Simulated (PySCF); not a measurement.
```xyz
9

Cs    0.0000    0.0000    2.5194
Cs    0.0000    0.0000   -2.5194
O     0.0000    0.0000    0.0000
O     0.0000    0.0000    5.7624
H     0.7643    0.0000    6.3731
H    -0.7643    0.0000    6.3731
O     0.0000    0.0000   -5.7624
H     0.7643    0.0000   -6.3731
H    -0.7643    0.0000   -6.3731
```

Core potentials replace the inner electrons of Cs.

Method: RKS PBE, Cs def2-SVP with ECP46, O def2-SVP, H def2-SVP; non-relativistic Hamiltonian with scalar-relativistic core potentials where named; density fitting (PySCF 2.14.0).

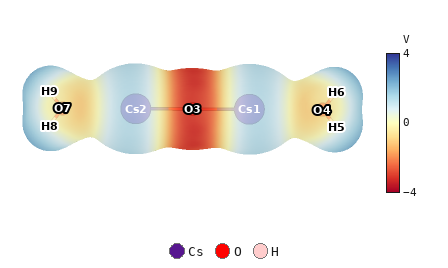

Cs2O···H2O···H2O. The molecular electrostatic potential painted on the density surface at 0.002 e/bohr³, seen at a tilt; red is negative and blue positive.

Which sites attract a positive test charge, and which a negative one?

A positive charge is drawn to the negative regions and a negative charge to the positive ones. The most negative region (about −3.2 V, or −74 kcal/mol for a unit charge) lies over O3, the most positive (about +2.1 V, or +48 kcal/mol for a unit charge) over H5, H6, H8 and H9. O3 is a likely acceptor of a hydrogen bond.

What dipole moment does the calculation give?

Its dipole moment is zero.

Timing: the PySCF run behind this (9 atoms in its input) needed 16 s of wall time on 2 threads of Arm Neoverse V1. The host was shared with other jobs.
